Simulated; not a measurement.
# ReSnRh (element-swapped structure): how the settings move a single-point run, part 2 of 2

Question: which choices in the input matter for ReSnRh (element-swapped structure)?

Reference level DFT PBE, plane waves, PAW, scalar-relativistic, no spin polarisation. Earlier steps stand in the parts before.

**5. Variant: starting moments, spin_polarized true**

input.yaml

```yaml
crystal:
  lattice:
    - [7.010498, 0.0, 0.0]
    - [-3.505249, 6.071272, 0.0]
    - [0.0, 0.0, 3.599144]
  atoms:
    - { symbol: Rh, position: [0.6667, 0.3333, 0.5], spin: 2.0 }
    - { symbol: Rh, position: [0.3333, 0.6667, 0.5], spin: 2.0 }
    - { symbol: Sn, position: [0.25849, 0.0, 0.5], spin: 1.0 }
    - { symbol: Sn, position: [0.74151, 0.74151, 0.5], spin: 2.0 }
    - { symbol: Sn, position: [0.0, 0.25849, 0.5], spin: 3.0 }
    - { symbol: Rh, position: [0.0, 0.0, 0.0], spin: 2.0 }
    - { symbol: Re, position: [0.59265, 0.0, 0.0], spin: 1.0 }
    - { symbol: Re, position: [0.40735, 0.40735, 0.0], spin: 2.0 }
    - { symbol: Re, position: [0.0, 0.59265, 0.0], spin: 3.0 }
  symmetry: { tolerance: 0.0003 }
kpoints:
  mp_grid: { grid: [3, 3, 5], shift: [0, 0, 0] }
magnetization:
  spin_polarized: true
scf:
  occupations: { method: cold, width: 0.0129 }
hamiltonian:
  pseudopotentials: { kind: paw }
  xc: pbe
basis:
  ecutwfc: 420
output:
  forces: true
  stress: true
  eigenvalues: true
  write_density: true
  write_potential: true
  elf: true
  volumetric_format: npy
```

Launch:

```sh
$ dft run input.yaml --threads 1 --pin off --max-ram 2560MiB --backend cpu --events-out ev --progress --plain --runs-dir out
```

Output:

```text
Warning: where an SCF of this run starts from atoms to list the orders of its open shells, Sn (site 4, from 0) starts with 2.00 μB on its 5p shell, in the place of the 3.00 μB that the deck gives it: its open shells can hold no more by Hund's first rule. To start from spheres of the given moment, type scf.initial_density.shell_occupations: []
Warning: RAYON_NUM_THREADS=1 ignored (pool sized by the plan → 1); use --threads N
Engine: dft, aarch64-unknown-linux-gnu
Pseudopotentials: kind: paw
Pseudopotential: Rh, paw, valence charge 17, recommended cutoff 420 eV (normal), Rh.paw
Pseudopotential: Sn, paw, valence charge 14, recommended cutoff 420 eV (normal), Sn.paw
Pseudopotential: Re, paw, valence charge 15, recommended cutoff 420 eV (normal), Re.paw
Functional definition: PBE
  parameter kappa = 0.804
  parameter beta = 0.06672455060314922
  exchange = pbe_x(kappa = kappa, mu = beta*pi^2/3)
  correlation = pbe_c(beta = beta)
Crystal: 9 atoms, lattice volume = 153.189 Å³
Basis set: ecut = 420 eV, 3007 PW (Γ), exchange–correlation on 96×96×50 points (8 copies of the dense FFT grid, shifted against one another)
Bands: 94, of which v1, the nominal top of the filled ones, is band 69 counted from 1 (68 counted from 0)
Symmetry: 2 space group operations
Space group: Pm (ITA 6), of the structure as read, at distance tolerance 1.6e-3 Å
Magnetic group: BNS 6.18 (UNI 25), of the structure as read, at distance tolerance 1.6e-3 Å
k-points: 15 of 45 (time reversal used)
Non-local potential: Rh, projectors of the file, l = 0: 3, l = 1: 2, l = 2: 2, l = 3: 1
Non-local potential: Sn, projectors of the file, l = 0: 2, l = 1: 2, l = 2: 2, l = 3: 2
Non-local potential: Re, projectors of the file, l = 0: 3, l = 1: 2, l = 2: 2, l = 3: 1
PAW form: soft (Blöchl's): semilocal exchange-correlation on the pseudo side does not see the compensation charge
PAW one-centre angular grid: Rh, 590 points (default); XC on 64 Gauss nodes
PAW one-centre angular grid: Sn, 590 points (default); XC on 64 Gauss nodes
PAW one-centre angular grid: Re, 590 points (default); XC on 64 Gauss nodes
Initial density: superposition of atomic densities (chi_scale 0.1, normalization cell)
Starting moments: Σ|m| = 18 μB on 9 of 9 sites
Initial wavefunctions: pseudopotential atomic-orbital guess
Functional: x = pbe(κ = 0.804, μ = 0.2195149727645171), c = pbe(β = 0.06672455060314922)
SCF iter   1: F=—  HF=-69880.121191 eV  |F-HF|=—  |Δ(HF+E_count)|=         —  Δρ=7.98e-2 (↑7.98e-2 ↓4.99e-2)  dr2=5.04e0  dr2_m=4.99e0  M=5.257 μB ∫|m|=5.311 μB  β_m=0.30  ethr=3.10e-3  ⟨swp⟩=6.0  Hψ=10628  notcnv=0  defer=37
Mixer restart at iter 1: flushing history
preconditioner: auto → Kerker (q_TF=auto, 2.681 Å⁻¹)  [metal: Δε(μ)=0.008 eV  Ē_g=14.489 eV  σ=0.013 eV  W_gap=0.31  n_scr=44 (ndim 8)  ℏωp=28.5 eV  f_vac=0.000  D(μ)=14.91/eV (n_scr^D=208)]
spin=Collinear: Kerker preconditioning applied to the charge; magnetization (m = ρ↑ − ρ↓) channel mixes plain (no charge-response kernel on spin).
SCF iter   2: F=—  HF=-69879.513324 eV  |F-HF|=—  |Δ(HF+E_count)|=   6.08e-1  Δρ=5.51e-2 (↑5.51e-2 ↓3.91e-2)  dr2=2.03e0  dr2_m=2.68e0  M=4.739 μB ∫|m|=4.783 μB  β_m=0.63  ethr=3.10e-3  ⟨swp⟩=2.0  Hψ=3591  notcnv=0  defer=419
SCF iter   3: F=—  HF=-69879.981131 eV  |F-HF|=—  |Δ(HF+E_count)|=   4.68e-1  Δρ=7.19e-3 (↑6.54e-3 ↓7.19e-3)  dr2=1.43e-1  dr2_m=3.90e-2  M=3.618 μB ∫|m|=3.692 μB  β_m=0.75  ethr=1.47e-3  ⟨swp⟩=2.2  Hψ=4246  notcnv=0  defer=425
SCF iter   4: F=—  HF=-69879.999761 eV  |F-HF|=—  |Δ(HF+E_count)|=   1.86e-2  Δρ=4.54e-3 (↑4.54e-3 ↓4.47e-3)  dr2=2.07e-2  dr2_m=2.44e-2  M=2.909 μB ∫|m|=3.047 μB  β_m=0.88  ethr=1.03e-4  ⟨swp⟩=2.4  Hψ=4132  notcnv=0  defer=423
SCF iter   5: F=—  HF=-69880.034475 eV  |F-HF|=—  |Δ(HF+E_count)|=   3.47e-2  Δρ=6.31e-3 (↑6.28e-3 ↓6.31e-3)  dr2=7.29e-3  dr2_m=5.38e-2  M=1.845 μB ∫|m|=2.039 μB  β_m=0.94  ethr=1.50e-5  ⟨swp⟩=2.2  Hψ=4702  notcnv=0  defer=423
SCF iter   6: F=-69880.035146 eV  HF=-69880.044464 eV  |F-HF|=9.32e-3  |Δ(HF+E_count)|=   9.99e-3  Δρ=3.20e-3 (↑2.90e-3 ↓3.20e-3)  dr2=1.35e-2  dr2_m=1.03e-2  M=1.155 μB ∫|m|=1.222 μB  β_m=0.86  ethr=5.28e-6  ⟨swp⟩=3.0  Hψ=5512  notcnv=0  defer=423
SCF iter   7: F=-69880.043264 eV  HF=-69880.044424 eV  |F-HF|=1.16e-3  |Δ(HF+E_count)|=   4.04e-5  Δρ=1.22e-3 (↑9.55e-4 ↓1.22e-3)  dr2=2.31e-3  dr2_m=1.24e-3  M=1.156 μB ∫|m|=1.218 μB  β_m=0.93  ethr=5.28e-6  ⟨swp⟩=2.0  Hψ=5172  notcnv=0  defer=423
SCF iter   8: F=-69880.044619 eV  HF=-69880.044752 eV  |F-HF|=1.33e-4  |Δ(HF+E_count)|=   3.28e-4  Δρ=5.27e-4 (↑4.29e-4 ↓5.27e-4)  dr2=2.31e-4  dr2_m=2.83e-4  M=1.156 μB ∫|m|=1.212 μB  β_m=0.97  ethr=1.67e-6  ⟨swp⟩=2.0  Hψ=5035  notcnv=0  defer=423
SCF iter   9: F=-69880.044812 eV  HF=-69880.044923 eV  |F-HF|=1.11e-4  |Δ(HF+E_count)|=   1.71e-4  Δρ=6.14e-4 (↑6.14e-4 ↓5.47e-4)  dr2=5.49e-5  dr2_m=4.61e-4  M=1.155 μB ∫|m|=1.203 μB  β_m=0.98  ethr=1.68e-7  ⟨swp⟩=2.0  Hψ=4925  notcnv=0  defer=423
SCF iter  10: F=-69880.044459 eV  HF=-69880.044539 eV  |F-HF|=7.94e-5  |Δ(HF+E_count)|=         —  Δρ=1.74e-4 (↑1.16e-4 ↓1.74e-4)  dr2=1.06e-4  dr2_m=1.97e-5  M=1.159 μB ∫|m|=1.210 μB  β_m=0.98  ethr=3.98e-8  ⟨swp⟩=2.0  Hψ=4915  notcnv=0  defer=423
Mixer restart at iter 10: flushing history
iteration 10: the input's own smearing fills from here on; a Gaussian of 0.0129 eV has filled iterations ahead of it
SCF iter  11: F=—  HF=-69880.044609 eV  |F-HF|=—  |Δ(HF+E_count)|=   7.00e-5  S|Δr|=    0.00e0  Δρ=2.77e-4 (↑2.45e-4 ↓2.77e-4)  dr2=1.27e-3  dr2_m=8.06e-6  M=1.158 μB ∫|m|=1.210 μB  β_m=0.69  ethr=3.98e-8  ⟨swp⟩=2.0  Hψ=4026  notcnv=0  defer=423  recentre
SCF iter  12: F=—  HF=-69880.044563 eV  |F-HF|=—  |Δ(HF+E_count)|=   4.52e-5  S|Δr|=    0.00e0  Δρ=1.70e-4 (↑1.11e-4 ↓1.70e-4)  dr2=2.93e-4  dr2_m=8.51e-6  M=1.158 μB ∫|m|=1.210 μB  β_m=0.60  ethr=3.98e-8  ⟨swp⟩=2.0  Hψ=4047  notcnv=0  defer=423
SCF iter  13: F=—  HF=-69880.044563 eV  |F-HF|=—  |Δ(HF+E_count)|=   4.24e-7  S|Δr|=    0.00e0  Δρ=7.01e-5 (↑4.82e-5 ↓7.01e-5)  dr2=1.60e-5  dr2_m=3.52e-6  M=1.158 μB ∫|m|=1.211 μB  β_m=0.73  ethr=3.98e-8  ⟨swp⟩=1.9  Hψ=2712  notcnv=0  defer=423
SCF iter  14: F=—  HF=-69880.044572 eV  |F-HF|=—  |Δ(HF+E_count)|=   9.40e-6  S|Δr|=    0.00e0  Δρ=8.26e-5 (↑6.36e-5 ↓8.26e-5)  dr2=3.92e-5  dr2_m=2.72e-6  M=1.158 μB ∫|m|=1.211 μB  β_m=0.34  ethr=1.16e-8  ⟨swp⟩=2.0  Hψ=3434  notcnv=0  defer=423
SCF iter  15: F=—  HF=-69880.044575 eV  |F-HF|=—  |Δ(HF+E_count)|=   2.30e-6  S|Δr|=    0.00e0  Δρ=4.16e-5 (↑3.89e-5 ↓4.16e-5)  dr2=5.16e-7  dr2_m=2.11e-6  M=1.158 μB ∫|m|=1.211 μB  β_m=0.72  ethr=1.16e-8  ⟨swp⟩=2.0  Hψ=3506  notcnv=0  defer=423
SCF iter  16: F=—  HF=-69880.044576 eV  |F-HF|=—  |Δ(HF+E_count)|=   1.80e-6  S|Δr|=    0.00e0  Δρ=4.02e-5 (↑3.07e-5 ↓4.02e-5)  dr2=8.90e-7  dr2_m=1.68e-6  M=1.158 μB ∫|m|=1.211 μB  β_m=0.22  ethr=3.74e-10  ⟨swp⟩=2.0  Hψ=4449  notcnv=0  defer=423
SCF iter  17: F=—  HF=-69880.044579 eV  |F-HF|=—  |Δ(HF+E_count)|=   3.02e-6  S|Δr|=    0.00e0  Δρ=3.10e-5 (↑3.10e-5 ↓3.00e-5)  dr2=1.38e-7  dr2_m=1.26e-6  M=1.158 μB ∫|m|=1.211 μB  β_m=0.43  ethr=3.74e-10  ⟨swp⟩=2.0  Hψ=4479  notcnv=0  defer=423
SCF iter  18: F=—  HF=-69880.044585 eV  |F-HF|=—  |Δ(HF+E_count)|=   5.08e-6  S|Δr|=    0.00e0  Δρ=2.90e-5 (↑1.69e-5 ↓2.90e-5)  dr2=8.88e-7  dr2_m=7.13e-7  M=1.158 μB ∫|m|=1.211 μB  β_m=0.50  ethr=7.25e-11  ⟨swp⟩=15.6  Hψ=22260  notcnv=0
SCF iter  19: F=—  HF=-69880.044589 eV  |F-HF|=—  |Δ(HF+E_count)|=   4.06e-6  S|Δr|=    0.00e0  Δρ=1.50e-5 (↑1.50e-5 ↓1.33e-5)  dr2=2.09e-7  dr2_m=2.47e-7  M=1.158 μB ∫|m|=1.211 μB  β_m=0.90  ethr=1.00e-10  ⟨swp⟩=3.1  Hψ=5411  notcnv=0
SCF iter  20: F=—  HF=-69880.044590 eV  |F-HF|=—  |Δ(HF+E_count)|=   1.63e-6  S|Δr|=    0.00e0  Δρ=1.01e-5 (↑8.51e-6 ↓1.01e-5)  dr2=6.68e-7  dr2_m=4.69e-8  M=1.158 μB ∫|m|=1.211 μB  β_m=0.86  ethr=7.25e-11  ⟨swp⟩=11.1  Hψ=18692  notcnv=0
SCF iter  21: F=—  HF=-69880.044590 eV  |F-HF|=—  |Δ(HF+E_count)|=   5.68e-9  S|Δr|=    0.00e0  Δρ=8.12e-6 (↑5.61e-6 ↓8.12e-6)  dr2=3.60e-7  dr2_m=3.24e-8  M=1.158 μB ∫|m|=1.211 μB  β_m=0.90  ethr=1.00e-10  ⟨swp⟩=2.0  Hψ=4207  notcnv=0
SCF iter  22: F=—  HF=-69880.044590 eV  |F-HF|=—  |Δ(HF+E_count)|=   5.15e-8  S|Δr|=    0.00e0  Δρ=7.83e-6 (↑4.90e-6 ↓7.83e-6)  dr2=5.78e-7  dr2_m=1.34e-8  M=1.158 μB ∫|m|=1.211 μB  β_m=0.74  ethr=1.00e-10  ⟨swp⟩=2.1  Hψ=3253  notcnv=0
SCF iter  23: F=—  HF=-69880.044590 eV  |F-HF|=—  |Δ(HF+E_count)|=   5.50e-9  S|Δr|=    0.00e0  Δρ=2.66e-6 (↑2.66e-6 ↓2.60e-6)  dr2=6.38e-8  dr2_m=1.89e-9  M=1.158 μB ∫|m|=1.211 μB  β_m=0.63  ethr=7.25e-11  ⟨swp⟩=6.0  Hψ=13615  notcnv=0
SCF iter  24: F=—  HF=-69880.044590 eV  |F-HF|=—  |Δ(HF+E_count)|=   5.63e-9  S|Δr|=    0.00e0  Δρ=1.93e-6 (↑1.34e-6 ↓1.93e-6)  dr2=8.28e-9  dr2_m=2.77e-9  M=1.158 μB ∫|m|=1.211 μB  β_m=0.77  ethr=4.62e-11  ⟨swp⟩=6.9  Hψ=12322  notcnv=0
SCF iter  25: F=—  HF=-69880.044590 eV  |F-HF|=—  |Δ(HF+E_count)|=   5.11e-9  S|Δr|=    0.00e0  Δρ=7.83e-7 (↑4.80e-7 ↓7.83e-7)  dr2=8.07e-10  dr2_m=4.59e-10  M=1.158 μB ∫|m|=1.211 μB  β_m=0.83  ethr=6.00e-12  ⟨swp⟩=6.8  Hψ=12019  notcnv=0
SCF iter  26: F=-69880.044590 eV  HF=-69880.044590 eV  |F-HF|=1.89e-10  |Δ(HF+E_count)|=   1.03e-9  S|Δr|=    0.00e0  Δρ=2.29e-7 (↑1.80e-7 ↓2.29e-7)  dr2=2.39e-10  dr2_m=3.40e-11  M=1.158 μB ∫|m|=1.211 μB  ethr=1.00e-12  ⟨swp⟩=6.0  Hψ=11674  notcnv=0
SCF 1 converged in 26 iterations: F = -69880.044590 eV  dr2 = 2.39e-10
this state was not tested for a lower state beside it, because cold or Methfessel-Paxton smearing, or corrected tetrahedra, fill the levels in a way that the test cannot read (fill_not_monotonic; see scf.lower_state_search)
SCF converged after 26 iterations
Magnetization: 1.1581 μB (69.5791 up, 68.4209 down)
Absolute magnetization: 1.2109 μB (∫|ρ↑−ρ↓|, with the PAW one-centre terms)
Spin contamination: 0.0099 ħ² per cell (⟨S²⟩ above its minimum at these occupations)
Per-site moments (μB) at R_I (Å): [(0.10368568039033273, 1.0882646156530513), (0.1036856251830326, 1.0882648799083414), (-0.0030354962770183683, 1.0534771844278288), (-0.003064644373419005, 1.0534773573296594), (-0.0030355042792660383, 1.0534773573296594), (0.030362289668822116, 1.0534771844278288), (0.2623104421817022, 1.1486964819785461), (0.25731718940785536, 1.148911940208602), (0.2623185847887387, 1.148696231356939)]
Free energy (F): -69880.044590 eV
Harris-Foulkes:  -69880.044590 eV  (|F-HF|=1.89e-10)
Internal energy: -69880.044173 eV  (E = F + TS)
E sigma→0 (E₀):  -69880.044451 eV
Entropy (-TS):   -0.000418 eV (-0.046 meV/atom)
Fermi energy:    19.084071 eV
Step filling:    the computed levels leave a gap of 0.0006 eV = 0.0 smearing widths at the electron count; against every level under it full and every level over it empty, smearing changes F+E_penalty+E_count by -0.411 meV and its σ→0 estimate by -0.272 meV
--- Per-component energies (eV) ---
  E_band       = -773.671960
  E_kinetic    = 3905.190798
  E_local      = -10041.547302  (includes V_loc(G=0)·N_el)
  E_nonlocal   = 1129.665814
  E_hartree    = 4298.868589
  E_xc         = -3017.767734
  E_vxc        = -2028.528566  (∫ρ·V_xc dr)
  E_paw        = -49165.309836  (= ΣΔE_a)
  E_vpaw       = -2336.191964  (= ΣTr[D̂ρ^β])
  E_aug_tail   = 0.002446  (compensation charges beyond the density's cutoff)
  E_ewald      = -16989.146949
  E_smearing   = -0.000418  (= −TS)
  E_closure    = 0.000000  (closes the sum)
  Σ components = -69880.044590   (vs F -69880.044590, Δ=0.00e0)
--- Forces (eV/Å), atoms counted from 1 ---
  atom   1  Rh    -0.00219550     0.00239580     0.00000000
  atom   2  Rh     0.00316504    -0.00070464     0.00000000
  atom   3  Sn     2.07438514     0.00314279    -0.00000000
  atom   4  Sn    -1.03939327    -1.80029318     0.00000000
  atom   5  Sn    -1.03446400     1.79804381     0.00000000
  atom   6  Rh    -0.00065563    -0.00113136    -0.00000000
  atom   7  Re     0.41526877    -0.00150875    -0.00000000
  atom   8  Re    -0.20716780    -0.35882821     0.00000000
  atom   9  Re    -0.20894304     0.35888374     0.00000000
  max |Σ_I F_I| component: 2.91e-7 eV/Å
--- Stress (GPa, compression-positive) ---
        2.245803       0.000389      -0.000000
        0.000389       2.246212       0.000000
       -0.000000       0.000000       1.299817
  P = ⅓ Tr σ = 1.9306 GPa (19.306 kbar)
--- Band table (eV; the first three rows and the last of 30) ---
  k-point 0 ↑: bands = ["-61.1524", "-61.1513", "-61.1495", "-59.7790", "-59.4232", "-59.4226", "-27.8523", "-27.7253", "-27.7247", "-27.4093", "-27.4089", "-27.4051", "-27.4047", "-27.2377", "-27.2324", "-23.0643", "-23.0518", "-23.0505", "-23.0435", "-23.0290", "-23.0278", "-22.9928", "-22.9912", "-22.9853", "-2.6025", "-2.5585", "-2.5585", "-2.5155", "-2.5097", "-2.5096", "-2.5004", "-2.4546", "-2.4546", "-2.4245", "-2.4244", "-2.4224", "-2.4223", "-2.3999", "-2.3892", "7.5393", "10.6100", "10.6103", "12.3126", "13.0581", "13.0589", "14.3705", "14.6829", "14.6834", "14.7106", "14.7110", "15.1133", "15.1235", "15.7976", "15.7984", "16.0739", "16.3370", "16.3373", "16.5635", "16.5637", "16.6358", "16.6364", "17.6647", "17.7286", "17.7288", "18.1229", "18.4016", "18.6268", "18.6274", "18.6756", "18.6768", "18.7574", "19.7723", "19.7724", "19.7733", "20.0031", "20.7349", "20.7359", "23.0400", "23.8837", "23.8843", "24.9616", "24.9621", "25.5618", "25.5620", "26.1218", "26.1224", "26.7327", "27.5584", "27.6268", "27.8013", "27.8022", "28.2446", "29.5336", "29.5337"]
  k-point 1 ↑: bands = ["-61.1520", "-61.1511", "-61.1492", "-59.7788", "-59.4230", "-59.4226", "-27.8587", "-27.7248", "-27.7242", "-27.4079", "-27.4078", "-27.4056", "-27.4055", "-27.2412", "-27.2411", "-23.0575", "-23.0519", "-23.0507", "-23.0420", "-23.0302", "-23.0292", "-23.0016", "-23.0015", "-22.9986", "-2.5859", "-2.5518", "-2.5517", "-2.5364", "-2.5095", "-2.5094", "-2.4784", "-2.4414", "-2.4413", "-2.4328", "-2.4328", "-2.4128", "-2.4127", "-2.4084", "-2.3884", "8.0714", "10.7339", "10.7343", "12.7900", "13.2428", "13.2434", "14.3912", "14.7651", "14.7661", "14.8365", "14.8366", "15.0105", "15.1328", "15.7875", "15.7876", "15.9341", "15.9344", "16.0320", "16.5700", "16.5705", "16.7914", "16.7915", "17.4346", "17.8045", "17.8049", "18.3790", "18.3846", "18.3848", "18.3861", "18.8785", "18.8788", "18.8939", "18.9207", "19.5576", "19.5582", "19.8643", "20.6050", "20.6053", "22.8862", "22.8865", "23.8564", "24.5865", "24.7271", "24.7276", "24.7517", "24.7523", "26.8344", "26.8348", "27.1169", "27.4219", "28.9910", "29.2520", "29.2523", "29.5827", "29.8121"]
  k-point 2 ↑: bands = ["-61.1513", "-61.1507", "-61.1487", "-59.7784", "-59.4227", "-59.4227", "-27.8691", "-27.7240", "-27.7235", "-27.4097", "-27.4093", "-27.4030", "-27.4026", "-27.2553", "-27.2467", "-23.0525", "-23.0515", "-23.0463", "-23.0394", "-23.0318", "-23.0310", "-23.0254", "-23.0155", "-23.0134", "-2.5768", "-2.5516", "-2.5456", "-2.5455", "-2.5054", "-2.5053", "-2.4513", "-2.4512", "-2.4430", "-2.4344", "-2.4343", "-2.4222", "-2.3872", "-2.3764", "-2.3763", "9.4445", "10.9144", "10.9149", "12.6019", "13.6685", "13.6686", "13.9719", "14.5204", "14.8462", "14.8465", "15.0370", "15.0380", "15.3965", "15.3968", "15.8524", "16.0823", "16.0826", "16.2214", "16.2218", "16.8672", "16.9505", "16.9507", "17.0606", "17.6643", "17.6650", "17.8235", "18.1821", "18.6766", "18.6771", "19.0068", "19.0074", "19.1326", "19.4539", "19.4554", "19.8749", "19.9548", "20.2686", "20.2689", "21.4835", "21.4839", "21.6805", "23.0075", "23.0082", "24.5272", "24.7055", "25.6425", "25.6431", "26.7728", "27.6424", "27.6437", "28.7143", "28.7524", "29.4392", "29.4395", "30.3804"]
  k-point 14 ↓: bands = ["-61.0175", "-61.0171", "-61.0167", "-59.7530", "-59.3391", "-59.3391", "-27.8536", "-27.6927", "-27.6925", "-27.3346", "-27.3331", "-27.3290", "-27.3275", "-27.1453", "-27.1405", "-22.8776", "-22.8741", "-22.8680", "-22.8593", "-22.8580", "-22.8517", "-22.8503", "-22.8498", "-22.8473", "-2.5801", "-2.5562", "-2.5533", "-2.5485", "-2.5032", "-2.4997", "-2.4546", "-2.4518", "-2.4408", "-2.4351", "-2.4345", "-2.4256", "-2.3824", "-2.3782", "-2.3770", "9.6297", "10.7446", "10.9353", "12.9242", "13.4973", "13.7894", "13.9547", "14.2205", "14.6099", "14.9583", "15.2178", "15.4263", "15.5160", "15.6550", "15.7613", "15.9096", "16.1049", "16.3866", "16.4354", "16.8300", "16.9839", "17.0354", "17.1214", "17.2779", "17.5315", "18.2929", "18.4670", "18.7297", "18.9459", "19.2010", "19.3117", "19.3619", "19.4754", "19.7319", "19.8431", "19.9633", "20.5147", "20.7840", "21.5791", "21.6436", "22.9186", "23.3800", "23.8850", "24.0506", "24.8419", "25.4918", "25.8983", "26.4878", "27.1103", "27.3274", "27.6218", "28.4680", "28.6301", "29.2543", "29.5809"]
```

It took 4.2 min on 1 thread of Arm Neoverse V1, shared host; peak memory 0.69 GiB.

Changing the spin polarisation moves the energy by -0.3 meV/atom, and the absolute moment goes from 0.00 to 1.21 μB. The runs ended in different states; this one is the lower.

**6. Side by side**

The summary covers parts 1 to 2.

| run | ending | energy change | pressure (GPa) | gap (eV) | abs. moment (μB) | force (eV/Å) | cycles | time |
| --- | --- | --- | --- | --- | --- | --- | --- | --- |
| reference | converged | 0 | 1.8 | 0.00 | 0.00 | 2.08 | 8 | 15 s |
| 1: ecutrho_ratio 6 | converged | 0.0 meV/atom | 1.8 | 0.00 | 0.00 | 2.08 | 7 | 15 s |
| 2: n_extra_bands 16, ecutwfc 600 eV | converged | -2.9 meV/atom | 1.8 | 0.00 | 0.00 | 2.08 | 7 | 20 s |
| 3: starting moments, spin_polarized true | converged | -0.3 meV/atom | 1.9 | - | 1.21 | 2.08 | 26 | 4.2 min |

Times don't compare one to one where runs were asked for different outputs or read a saved state (see the inputs); cycles may leave out searches for a lower state.

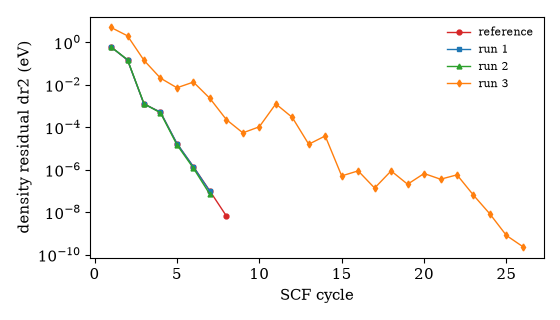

Residual by cycle in the longest SCF loop of each run; runs are numbered as in the table.

What this shows: Of the converged runs whose energies compare with the reference's, «n_extra_bands 16, ecutwfc 600 eV» moves the energy most (-2.9 meV/atom) and «ecutrho_ratio 6» least (0.0 meV/atom). The pressure spans 1.8 to 1.9 GPa over the reference and the converged variants.

The reference is no final answer either: it is run without spin, though an odd electron count or open d shells could carry moments; its mesh is coarse for a cell with so small a gap or none; the cell is far from equilibrium (forces up to 2.1 eV/Å), so its values aren't those of the relaxed material; the structure is made up and not relaxed.
